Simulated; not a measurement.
# A ladder of settings on random diamond-structure alloy of Si and Ge (64 atoms), part 2 of 3

Aim: see how far forces, energy, pressure and gap of random diamond-structure alloy of Si and Ge (64 atoms) move when the settings change, and what each change costs. A setting counts as converged where the r.m.s. difference of forces stays under 1 % of the r.m.s. force.

Kohn-Sham DFT, PBE, PAW (set soft_2), plane waves.

The cell: 33 Si and 31 Ge. The host structure and its lattice constant were typed by rule, without a check against the phase diagram. Sampling is at Γ alone, for a cell whose shortest periodic width is 11 Å.

So far. Step 3 (Dispersion D4): Forces differ from the reference by 2.3 meV/Å r.m.s., 4.1 % of their size; the pressure by -2.4 GPa. Step 4 (Support functions low): Forces differ from the reference by 0.20 meV/Å r.m.s., 0.34 % of their size, within a tolerance of 1 %; the energy by -0.76 meV/atom. It took 1.8 min and 11 cycles; the reference's time can't be set against it, since the two runs asked for unlike analyses.

## 5. JTH PAW set (1080 eV)

The potentials are swapped, which tests an error that a higher cutoff doesn't remove. Both sets freeze the same number of core electrons. Besides, the cutoff goes from 420 to 1080 eV.

This step: Kohn-Sham DFT, PBE, PAW (jth set), plane waves.

The input, input.yaml:

```yaml
crystal:
  lattice:
    - [11.082, 0.0, 0.0]
    - [0.0, 11.082, 0.0]
    - [0.0, 0.0, 11.082]
  atoms:
    [... the 64 atom lines of step 2 ...]
kpoints:
  mp_grid: { grid: [1, 1, 1] }
hamiltonian:
  xc: pbe
  pseudopotentials: { kind: paw, source: jth }
scf:
  occupations: { method: gaussian, width: 0.025 }
output:
  forces: true
  stress: true
  populations: true
  dos:
    method: { smearing: { sigma: 0.1 } }
    de: 0.1
    projected: { site_lists: { Ge: [Ge], Si: [Si] } }
  eigenvalues: true
```

The run is started by

```console
$ dft run input.yaml --threads 4 --pin off --max-ram 8192MiB --backend cpu --events-out ev --progress --plain --runs-dir out
```

Numbers of over 12 decimals in the logs are rounded to 6 here.

The program printed:

```text
Warning: <dir> the checks of this Si dataset prove no rule for summing its radial tables, as where they were carried onto another mesh than they were made on, and Gregory's rule is taken, under which a leading mesh point left out moves its sums only by what lay on the interval it spanned. [...]
Warning: <dir> the checks of this Ge dataset prove no rule for summing its radial tables, as where they were carried onto another mesh than they were made on, and Gregory's rule is taken, under which a leading mesh point left out moves its sums only by what lay on the interval it spanned. [...]
[...]
Crystal: 64 atoms, lattice volume = 1360.988 Å³
Basis set: ecut = 1080 eV, 109607 PW (Γ), exchange–correlation on 300×300×300 points (8 copies of the dense FFT grid, shifted against one another)
Bands: 347, of which v1, the nominal top of the filled ones, is band 283 counted from 1 (282 counted from 0)
Symmetry: 1 space group operations
[...]
k-points: 1
[...]
SCF iter   1: F=—  HF=-154062.448254 eV  |F-HF|=—  |Δ(HF+E_count)|=         —  Δρ=4.35e-2  dr2=2.54e1  ethr=3.10e-3  ⟨swp⟩=9.0  Hψ=1945  notcnv=0  defer=32
[...]
SCF iter   9: F=—  HF=-154057.364026 eV  |F-HF|=—  |Δ(HF+E_count)|=   2.92e-6  Δρ=3.89e-6  dr2=1.65e-7  ethr=2.83e-10  ⟨swp⟩=4.0  Hψ=749  notcnv=0  defer=55
SCF iter  10: F=-154057.364026 eV  HF=-154057.364026 eV  |F-HF|=8.48e-8  |Δ(HF+E_count)|=   1.87e-7  Δρ=1.50e-6  dr2=2.66e-8  ethr=1.77e-11  ⟨swp⟩=22.0  Hψ=2995  notcnv=0
SCF 1 converged in 10 iterations: F = -154057.364026 eV  dr2 = 2.66e-8
[...]
SCF converged after 10 iterations
Free energy (F): -154057.364026 eV
[...]
Internal energy: -154057.364026 eV  (E = F + TS)
E sigma→0 (E₀):  -154057.364026 eV
Fermi energy:    8.769125 eV
[...]
Σ components = -154057.364026   (vs F -154057.364026, Δ=0.00e0)
--- Forces (eV/Å), atoms counted from 1 ---
  atom   1  Si    -0.01884243    -0.02339206    -0.00809959
  atom   2  Si    -0.05089426     0.06976513     0.06303802
  atom   3  Si     0.01397465    -0.03177171    -0.03137676
  atom   4  Ge     0.02097011    -0.18106151    -0.01676931
[...]
atom  64  Ge    -0.05887432     0.06033439     0.09246518
  max |Σ_I F_I| component: 6.98e-6 eV/Å
--- Stress (GPa, compression-positive) ---
        2.874916      -0.002446       0.011791
       -0.002446       2.927413       0.005421
        0.011791       0.005421       2.937409
  P = ⅓ Tr σ = 2.9132 GPa (29.132 kbar)
--- Band table (eV) ---
[...]
--- Löwdin populations: 64 sites ---
  site symbol       q [e]
     0     Si      3.9726
     1     Si      3.9723
     2     Si      3.8663
[...]
63     Ge     14.0104
  spilling = 0.002966 (of n_electrons = 566.000000)
```

Elapsed: 66 s, on 4 threads of Arm Neoverse V2, shared host; peak memory 7.4 GiB; 4.3 min of CPU time.

Notices of the run: radial quadrature taken.

Keys that differ from the reference: hamiltonian.pseudopotentials.kind = "paw" and hamiltonian.pseudopotentials.source = "jth".

Forces differ from the reference by 5.5 meV/Å r.m.s., 9.6 % of their size; the gap by +0.0069 eV. It took 66 s and 10 cycles; the reference's time can't be set against it, since the two runs asked for unlike analyses.

## 6. Cutoff 350 eV

A lower cutoff means fewer plane waves; the question is what that does to the forces. It goes from 420 to 350 eV.

This step: Kohn-Sham DFT, PBE, PAW (set soft_2), plane waves.

input.yaml, the sections that differ from step 5:

```yaml
hamiltonian:
  xc: pbe
output:
  forces: true
  stress: true
  populations: intrinsic
  dos:
    method: { smearing: { sigma: 0.15 } }
    de: 0.1
    projected: { site_lists: { Ge: [Ge], Si: [Si] } }
  eigenvalues: true
basis:
  ecutwfc: "350 eV"
# crystal, kpoints, scf: as in step 5
```

The program printed:

```text
Warning: basis.ecutwfc = 350 eV is below the records' recommended 420 eV, and the density's cutoff is lower with it unless basis.ecutrho_ratio is high enough to keep the records' density cutoff: compare with a run at a higher cutoff
[...]
Crystal: 64 atoms, lattice volume = 1360.988 Å³
Basis set: ecut = 350 eV, 20197 PW (Γ), exchange–correlation on 144×144×144 points (8 copies of the dense FFT grid, shifted against one another)
Bands: 347, of which v1, the nominal top of the filled ones, is band 283 counted from 1 (282 counted from 0)
Symmetry: 1 space group operations
[...]
k-points: 1
[...]
SCF iter   1: F=—  HF=-154116.706884 eV  |F-HF|=—  |Δ(HF+E_count)|=         —  Δρ=2.39e-3  dr2=1.24e-1  ethr=1.77e-3  ⟨swp⟩=6.0  Hψ=1227  notcnv=0  defer=28
[...]
SCF iter   7: F=—  HF=-154116.672907 eV  |F-HF|=—  |Δ(HF+E_count)|=   3.30e-6  Δρ=7.18e-6  dr2=5.38e-7  ethr=6.12e-10  ⟨swp⟩=2.0  Hψ=575  notcnv=0  defer=48
SCF iter   8: F=-154116.672907 eV  HF=-154116.672907 eV  |F-HF|=1.14e-7  |Δ(HF+E_count)|=   3.20e-7  Δρ=1.82e-6  dr2=3.95e-8  ethr=1.77e-11  ⟨swp⟩=15.0  Hψ=1590  notcnv=0
SCF 1 converged in 8 iterations: F = -154116.672907 eV  dr2 = 3.95e-8
[...]
SCF converged after 8 iterations
Free energy (F): -154116.672907 eV
[...]
Internal energy: -154116.672907 eV  (E = F + TS)
E sigma→0 (E₀):  -154116.672907 eV
Fermi energy:    7.719652 eV
[...]
Σ components = -154116.672907   (vs F -154116.672907, Δ=0.00e0)
--- Forces (eV/Å), atoms counted from 1 ---
  atom   1  Si    -0.01909984    -0.02370272    -0.00686521
  atom   2  Si    -0.04947736     0.06881544     0.06203196
  atom   3  Si     0.00914117    -0.02663215    -0.02636011
  atom   4  Ge     0.02135891    -0.16955886    -0.01599783
[...]
atom  64  Ge    -0.05366637     0.05461645     0.08696104
  max |Σ_I F_I| component: 7.81e-6 eV/Å
--- Stress (GPa, compression-positive) ---
        2.888902      -0.002639       0.011768
       -0.002639       2.943526       0.005630
        0.011768       0.005630       2.954173
  P = ⅓ Tr σ = 2.9289 GPa (29.289 kbar)
--- Band table (eV) ---
[...]
--- intrinsic populations: 64 sites ---
  site symbol       q [e]
     0     Si      4.0031
     1     Si      4.0022
     2     Si      3.9417
[...]
63     Ge     14.0188
  spilling = -0.000000 (of n_electrons = 566.000000)
```

It took 12 s on 4 threads; peak memory 1.3 GiB.

The program notes that the cutoff lies under the one recommended for these potentials.

Forces differ from the reference by 0.41 meV/Å r.m.s., 0.72 % of their size, within a tolerance of 1 %; the energy by +6.4 meV/atom and the pressure by +0.030 GPa.

## 7. A changed input

A doubtful change is made on purpose, to see how the program answers.

The input, input.yaml:

```yaml
crystal:
  lattice:
    - [11.082, 0.0, 0.0]
    - [0.0, 11.082, 0.0]
    - [0.0, 0.0, 11.082]
  atoms:
    - { symbol: Si, position: [0.99986, 0.00077, 0.00114] }
    - { symbol: Si, position: [0.12467, 0.12414, 0.12452] }
    - { symbol: Si, position: [0.00099, 0.24667, 0.2473] }
    - { symbol: Ge, position: [0.12489, 0.3697, 0.37452] }
    [... 54 atom lines left out ...]
    - { symbol: Ge, position: [0.50167, 0.75259, 0.74878] }
    - { symbol: Si, position: [0.62669, 0.87664, 0.87673] }
    - { symbol: Si, position: [0.74993, 0.50009, 0.74725] }
    - { symbol: Ge, position: [0.87113, 0.6255, 0.87535] }
    - { symbol: Ge, position: [0.74636, 0.75136, 0.50028] }
    - { symbol: Ge, position: [0.87379, 0.87766, 0.627] }
kpoints:
  mp_grid: { grid: [1, 1, 1] }
hamiltonian:
  xc: pbe
scf:
  occupations: { method: gaussian, width: 0.025 }
  max_iter: 80
output:
  forces: true
```

The program printed:

```text
[...]
Crystal: 64 atoms, lattice volume = 1360.988 Å³
Basis set: ecut = 420 eV, 26745 PW (Γ), exchange–correlation on 150×150×150 points (8 copies of the dense FFT grid, shifted against one another)
Bands: 347, of which v1, the nominal top of the filled ones, is band 283 counted from 1 (282 counted from 0)
Symmetry: 1 space group operations
[...]
k-points: 1
[...]
SCF iter   1: F=—  HF=-520910.605103 eV  |F-HF|=—  |Δ(HF+E_count)|=         —  Δρ=5.05e0  dr2=1.35e6  ethr=1.77e-3  ⟨swp⟩=70.0  Hψ=24064  notcnv=1  defer=106
[...]
SCF iter   3: F=—  HF=-224419.587702 eV  |F-HF|=—  |Δ(HF+E_count)|=    1.56e5  Δρ=1.40e0  dr2=1.05e5  ethr=1.77e-3  ⟨swp⟩=46.0  Hψ=17731  notcnv=159  defer=45
automatic band count: iteration 3 solves 328 bands in place of 347: the levels show a gap, and the empty bands left out lie too high to hold charge; the band table lists the bands solved (type scf.n_extra_bands for more)
SCF iter   4: F=—  HF=-187098.937098 eV  |F-HF|=—  |Δ(HF+E_count)|=    3.73e4  Δρ=1.04e0  dr2=6.20e4  ethr=1.77e-3  ⟨swp⟩=46.0  Hψ=17460  notcnv=81  defer=45
[...]
SCF iter  43: F=-152053.819846 eV  HF=-152053.819847 eV  |F-HF|=1.71e-7  |Δ(HF+E_count)|=   4.38e-8  Δρ=1.04e-5  dr2=5.35e-7  ethr=1.77e-10  ⟨swp⟩=44.0  Hψ=4981  notcnv=0
SCF 1 converged in 43 iterations: F = -152053.819846 eV  dr2 = 5.35e-7
[...]
SCF converged after 43 iterations
Free energy (F): -152053.819846 eV
[...]
Internal energy: -152053.797211 eV  (E = F + TS)
E sigma→0 (E₀):  -152053.808529 eV
Entropy (-TS):   -0.022636 eV (-0.354 meV/atom)
Fermi energy:    7.288029 eV
[...]
--- Forces (eV/Å), atoms counted from 1 ---
  atom   1  Si    -0.05704521    -0.03007384    -0.09935756
  atom   2  Si     0.01022664    -0.16208350     0.27976633
  atom   3  Si     0.04313934    -0.03236635    -0.07000181
  atom   4  Ge     0.03467477    -0.18615542     0.05260137
  atom   5  Si    -0.06542963    -0.03337609     0.06198570
  atom   6  Si    -0.09270169    -0.21652802     0.04281430
  atom   7  Si    -0.02890556     0.14893359    -0.04181475
  atom   8  Si    -0.03767258    -0.08514766     0.17791137
  atom   9  Ge     0.21009757    -0.10161170    -0.14998390
  atom  10  Si     0.05558153     0.05964448    -0.01232633
  atom  11  Ge    -0.02659194     0.02005650     0.18599025
  atom  12  Si     0.29985967     0.07680567    -0.32844915
  atom  13  Ge    -0.06805941    -0.04568729    -0.08202805
  atom  14  Ge     0.00985919    -0.09395830    -0.04476902
[...]
atom  63  Ge    -0.22828782    -0.19444899    -0.09237309
  atom  64  Ge    -2.22926429     2.39977998     2.30341667
  max |Σ_I F_I| component: 2.53e-3 eV/Å
```

Run time: 3.1 min. Hardware: 4 threads; peak memory 1.6 GiB.

The run converged on the changed input; its numbers don't describe the system as set up.

The fault in the input: atoms that overlap (crystal.atoms[54].position = [0.75903364, 0.00089, 0.75421]). The fix is to restore the position.

## 8. All settings compared

Differences are against the plane-wave reference (Kohn-Sham DFT, PBE, PAW (set soft_2), plane waves), whose r.m.s. force component is 0.0569 eV/Å. Energies are set beside the reference only for runs with its functional, potentials and electron count. The program adds a Pulay correction for the finite basis to its stress, so pressure follows the cutoff otherwise than in a code without one. Times are for 4 threads of Arm Neoverse V2, shared host. The reference's time includes ELF and grids, which some other runs skip.

```tsv
run	Δ force, r.m.s. (meV/Å)	share of r.m.s. force (%)	Δ energy (meV/atom)	Δ pressure (GPa)	Δ gap (eV)	cycles	time	host memory (GiB)
reference	-	-	-	-	-	8	16 s	1.6
dispersion D4	2.33	4.09	-	-2.44	0	8	15 s	1.6
support functions low	0.196	0.344	-0.760	0.0064	-1.0e-4	11	1.8 min	2.5
JTH PAW set (1080 eV)	5.46	9.58	-	0.0143	0.0069	10	66 s	7.4
cutoff 350 eV	0.407	0.716	6.44	0.0299	-5.0e-4	8	12 s	1.3
```

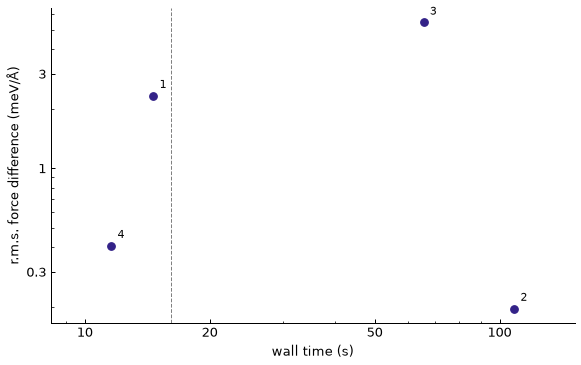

Force difference from the reference against wall time; the dashed line marks the reference's time. Points: 1 dispersion D4; 2 support functions low; 3 JTH PAW set (1080 eV); 4 cutoff 350 eV.

## 9. The reference in detail

The comparisons rest on this run, so its electronic structure is set out here.

Length of the force by element:

```tsv
element	coordination	atoms	mean length of the force (eV/Å)	spread	least	most
Ge	all	31	0.120	0.0324	0.0242	0.171
Si	all	33	0.0621	0.0237	0.0079	0.105
```

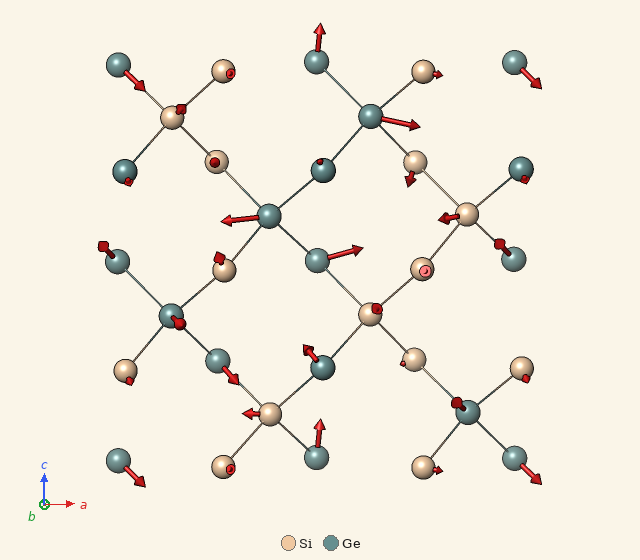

Forces as arrows; the longest in the cell is 0.170 eV/Å. Drawn is a slice 5 Å thick, seen along the normal of the ac plane. Bonds to atoms that aren't drawn are left out.

Intrinsic-atomic-orbital charges by element:

```tsv
element	coordination	atoms	mean charge (e)	spread	least	most
Ge	all	31	-0.0443	0.0207	-0.0929	9.0e-4
Si	all	33	0.0417	0.0195	-0.0031	0.0735
```

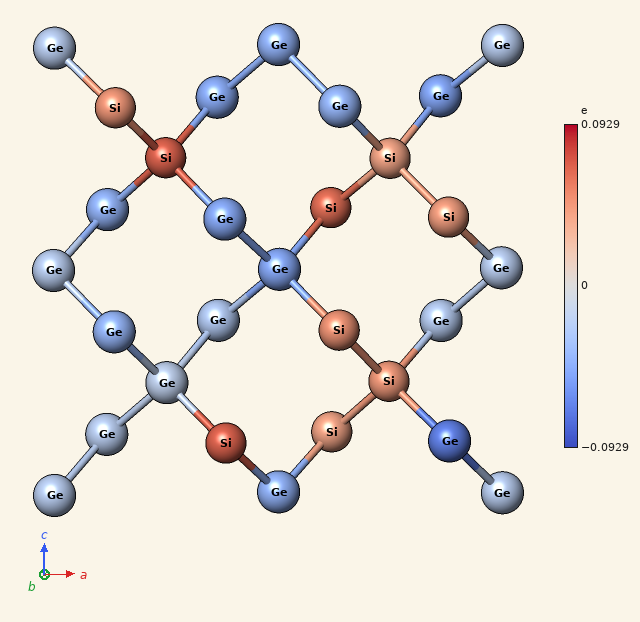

Atoms coloured by intrinsic-atomic-orbital charge. Drawn is a slice 5 Å thick, seen along the normal of the ac plane.

Charge against the make-up of the first shell:

```tsv
Ge neighbours of Ge	atoms	mean charge (e)
0	1	-0.093
1	8	-0.067
2	13	-0.045
3	8	-0.021
4	1	0.001
```

States in the cell by windows of 1 eV, zero at the Fermi level; the larger projections on atomic orbitals stand beside the total:

```tsv
from (eV)	to (eV)	total	Si p	Ge p	Si s	Ge s
-10	-9	0.0	0.0	0.0	0.0	0.0
-9	-8	36.0	7.0	6.2	11.5	11.1
-8	-7	8.0	2.8	2.6	1.4	1.0
-7	-6	19.0	5.5	4.1	4.4	4.8
-6	-5	5.0	1.3	1.5	1.9	0.4
-5	-4	47.6	23.3	17.4	3.6	3.0
-4	-3	24.4	10.6	12.7	0.6	0.3
-3	-2	23.8	12.9	10.7	0.0	0.0
-2	-1	40.2	18.9	20.9	0.0	0.0
-1	0	6.0	2.4	3.3	0.0	0.0
0	1	31.1	9.7	7.2	5.6	5.9
1	2	14.2	5.0	3.0	2.4	2.5
2	3	30.6	9.0	9.6	3.4	2.8
3	4	18.3	7.1	6.6	0.2	0.2
```

The curve was stored every 0.10 eV, coarse against its broadening of 0.08 eV, so these counts are rough.

Between -25 and -10 eV lie 356 more states.

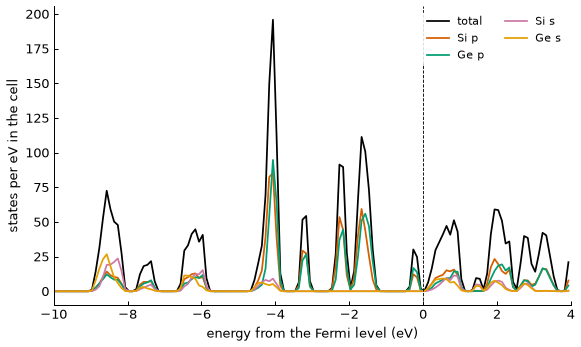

Total and projected density of states, with the broadening of the input.

The levels nearest the highest filled one (over half full), pooled over k-points and spins:

```tsv
level less the highest filled one (eV)	occupation
-1.24	2
-1.20	2
-1.15	2
-0.0222	2
-0.0072	2
0	2
0.424	0
0.558	0
0.572	0
0.660	0
0.689	0
0.786	0
```

[end of part 2 of 3]

[Logs are printed without paths, hosts, clocks, repeated set-up lines and the standing remarks that a program may print on its own settings, such as how far it seeks lower states.]

[Hosts, paths, dates, database ids (printed as entryN), source tags and the programs' standing remarks are cut or masked in the printed files.]
